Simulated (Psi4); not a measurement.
# CH5BN2 (SMILES NC1BN1): HF/cc-pVDZ

What is the vertical singlet–triplet gap of CH5BN2 at HF/cc-pVDZ? 

The results are computed with Psi4 1.11.

## 1. The structure to begin with

CH5BN2: 9 atoms, total charge 0, spin state singlet. SMILES: `NC1BN1`. The shape is that of a PBE0-D4/def2-TZVP optimisation. This is one conformer, not always the lowest.

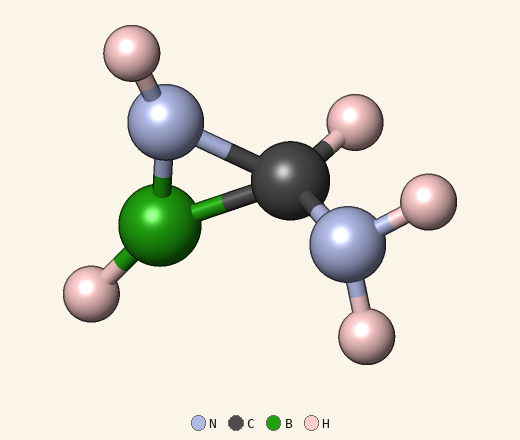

Viewed from a chosen angle; nitrogen light blue, carbon dark grey, boron green, hydrogen pink.

## 2. Energy and gradient at HF/cc-pVDZ

Input file job.py:

```python
import psi4

psi4.set_memory(2200000000)
psi4.set_num_threads(1)
psi4.set_output_file('run.log', False)

molecule = psi4.geometry("""
0 1
N      0.142900     1.194400    -0.640600
C     -0.364200    -0.077200    -0.222300
B      0.591200    -1.194100     0.303200
N     -0.130500    -0.469900     1.171500
H      0.784000     1.117400    -1.417000
H     -0.589900     1.842600    -0.892400
H     -1.366400    -0.317200    -0.582700
H      1.414200    -2.039000     0.194700
H     -0.392800    -0.103200     2.068300
units angstrom
symmetry c1
no_reorient
no_com
""")

psi4.set_options({
    'puream': True,
    'e_convergence': 1e-09,
    'd_convergence': 1e-08,
    'scf_type': 'pk',
})

energy_value, wavefunction = psi4.gradient("scf/cc-pVDZ", molecule=molecule, return_wfn=True)
psi4.oeprop(wavefunction, "DIPOLE", "LOWDIN_CHARGES", "QUADRUPOLE")
print('gradient / Eh bohr^-1')
print(energy_value.np.round(6))
print(f'energy = {wavefunction.energy():.10f} Eh')
```

Launch:

```bash
$ python job.py
```

run.log:

```text
[...]
  Running in c1 symmetry.
[...]
  Nuclear repulsion =  109.448343715886125
[...]
  Multiplicity = 1
[...]
  Nalpha       = 15
  Nbeta        = 15
[...]
    Number of basis functions: 81
[...]
   @RHF iter   1:  -174.22162435115430   -5.18585e-01   5.64948e-03 ADIIS/DIIS
[...]
   @RHF iter  12:  -174.33141250856485   -1.11129e-11   8.57733e-09 DIIS
[...]
    Orbital Energies [Eh]
    ---------------------
    Doubly Occupied:
       1A    -15.552303     2A    -15.532698     3A    -11.264772
       4A     -7.602796     5A     -1.233796     6A     -1.134796
       7A     -0.846818     8A     -0.734550     9A     -0.649789
      10A     -0.619217    11A     -0.600832    12A     -0.506973
      13A     -0.419887    14A     -0.395604    15A     -0.370656
[...]
  @RHF Final Energy:  -174.33141250856485
   => Energetics <=
    Nuclear Repulsion Energy =            109.4483437158861250
    One-Electron Energy =                -452.6285417481374225
    Two-Electron Energy =                 168.8487855236864164
    Total Energy =                       -174.3314125085648527
[...]
  -Total Gradient:
     Atom            X                  Y                   Z
    ------   -----------------  -----------------  -----------------
       1       -0.001106020809    -0.006174157782     0.003182353414
       2        0.001087810795     0.002127558092    -0.000830149937
       3       -0.000426305003    -0.000325788315    -0.004320781381
       4        0.003282214189    -0.002511766765    -0.001972636854
       5        0.005873111001    -0.000385482428    -0.003032559191
       6       -0.004812973456     0.004301048081    -0.000361746702
       7       -0.000918414040    -0.000676538159    -0.000307050087
       8       -0.000267015054     0.000686446605     0.000727759582
       9       -0.002712407623     0.002958680673     0.006914811155
[...]
 Multipole Moments:
 ------------------------------------------------------------------------------------
     Multipole            Electronic (a.u.)      Nuclear  (a.u.)        Total (a.u.)
 ------------------------------------------------------------------------------------
 L = 1.  Multiply by 2.5417464519 to convert [e a0] to [Debye]
 Dipole X            :         -1.6719183            1.3354695           -0.3364489
 Dipole Y            :          1.7682824           -1.6281880            0.1400944
 Dipole Z            :         -6.2962189            6.1782706           -0.1179483
 Magnitude           :                                                    0.3830614
 L = 2.  Multiply by 1.3450342976 to convert [e a0^2] to [Debye ang]
 Quadrupole XX       :        -45.6426788           27.8169242          -17.8257546
 Quadrupole XY       :         14.5123997          -15.5611046           -1.0487049
[...]
```

On the terminal:

```text
gradient / Eh bohr^-1
[[-0.001106 -0.006174  0.003182]
 [ 0.001088  0.002128 -0.00083 ]
 [-0.000426 -0.000326 -0.004321]
 [ 0.003282 -0.002512 -0.001973]
 [ 0.005873 -0.000385 -0.003033]
 [-0.004813  0.004301 -0.000362]
 [-0.000918 -0.000677 -0.000307]
 [-0.000267  0.000686  0.000728]
 [-0.002712  0.002959  0.006915]]
energy = -174.3314125086 Eh
```

It took 9.9 s on 1 thread of Intel Xeon Platinum 8124M at 3.00GHz (Skylake/Cascade Lake), shared host; peak memory 0.28 GiB.

## 3. The triplet: a single-point energy at UHF/cc-pVDZ

Input file input.inp:

```
memory 2200 MB

molecule m {
  0 3
  N      0.142900     1.194400    -0.640600
  C     -0.364200    -0.077200    -0.222300
  B      0.591200    -1.194100     0.303200
  N     -0.130500    -0.469900     1.171500
  H      0.784000     1.117400    -1.417000
  H     -0.589900     1.842600    -0.892400
  H     -1.366400    -0.317200    -0.582700
  H      1.414200    -2.039000     0.194700
  H     -0.392800    -0.103200     2.068300
  symmetry c1
}

set reference uhf
set puream true
set e_convergence 1e-09
set d_convergence 1e-08
set scf_type pk
set maxiter 100

energy("scf/cc-pVDZ")
```

Launch:

```bash
$ psi4 -n 1 input.inp input.out
```

input.out:

```text
[...]
  Running in c1 symmetry.
[...]
  Nuclear repulsion =  109.448343715886125
[...]
  Multiplicity = 3
[...]
  Nalpha       = 16
  Nbeta        = 14
[...]
    Number of basis functions: 81
[...]
   @UHF iter   1:  -173.99037538693074   -2.87336e-01   5.57491e-03 ADIIS/DIIS
[...]
   @UHF iter  23:  -174.12566155198178   -1.59446e-11   9.04610e-09 DIIS
[...]
   @S^2 Observed:                2.019849637E+00
[...]
    Orbital Energies [Eh]
    ---------------------
    Alpha Occupied:
       1A    -15.578329     2A    -15.547307     3A    -11.370584
       4A     -7.576654     5A     -1.287418     6A     -1.178148
       7A     -0.909141     8A     -0.784374     9A     -0.705310
      10A     -0.679559    11A     -0.611037    12A     -0.519009
      13A     -0.494043    14A     -0.460424    15A     -0.420392
      16A     -0.161887
    Alpha Virtual:
      17A      0.162981    18A      0.196518    19A      0.204421
      20A      0.219313    21A      0.275610    22A      0.288518
      23A      0.349752    24A      0.392948    25A      0.440680
[...]
  @UHF Final Energy:  -174.12566155198178
   => Energetics <=
    Nuclear Repulsion Energy =            109.4483437158861250
    One-Electron Energy =                -451.6559547856826384
    Two-Electron Energy =                 168.0819495178147065
    Total Energy =                       -174.1256615519817785
  UHF NO Occupations:
  HONO-2 :   14  A 1.9956177
  HONO-1 :   15  A 1.0000000
  HONO-0 :   16  A 1.0000000
  LUNO+0 :   17  A 0.0043823
  LUNO+1 :   18  A 0.0027077
[...]
 Multipole Moments:
 ------------------------------------------------------------------------------------
     Multipole            Electronic (a.u.)      Nuclear  (a.u.)        Total (a.u.)
 ------------------------------------------------------------------------------------
 L = 1.  Multiply by 2.5417464519 to convert [e a0] to [Debye]
 Dipole X            :         -0.1369649           -0.8489416           -0.9859065
 Dipole Y            :         -0.7199948            1.8335889            1.1135941
 Dipole Z            :          0.8629862           -1.3772831           -0.5142968
 Magnitude           :                                                    1.5737232
[...]
```

Run time: 5.1 s. Hardware: 1 thread of Intel Xeon Platinum 8124M at 3.00GHz (Skylake/Cascade Lake), shared host; peak memory 0.28 GiB.

## 4. Summary of results

Level: HF/cc-pVDZ.

```
                                        quantity          value
                           singlet: total energy  -174.33141 Eh
                          singlet: dipole moment         0.97 D
                            singlet: HOMO energy      -10.09 eV
                            singlet: LUMO energy        4.23 eV
                          singlet: HOMO–LUMO gap       14.32 eV
               singlet: largest force on an atom     0.411 eV/Å
                           triplet: total energy  -174.12566 Eh
                          triplet: dipole moment         4.00 D
     triplet: HOMO energy (highest over α and β)       -4.41 eV
      triplet: LUMO energy (lowest over α and β)       -0.41 eV
                                   triplet: ⟨S²⟩          2.020
vertical energy of the triplet above the singlet       5.599 eV
```

**Reading.** At this shape the triplet lies 5.60 eV (540 kJ/mol) above the singlet. The largest force (singlet) is 0.41 eV/Å: the shape isn't a stationary point for this species at this level.
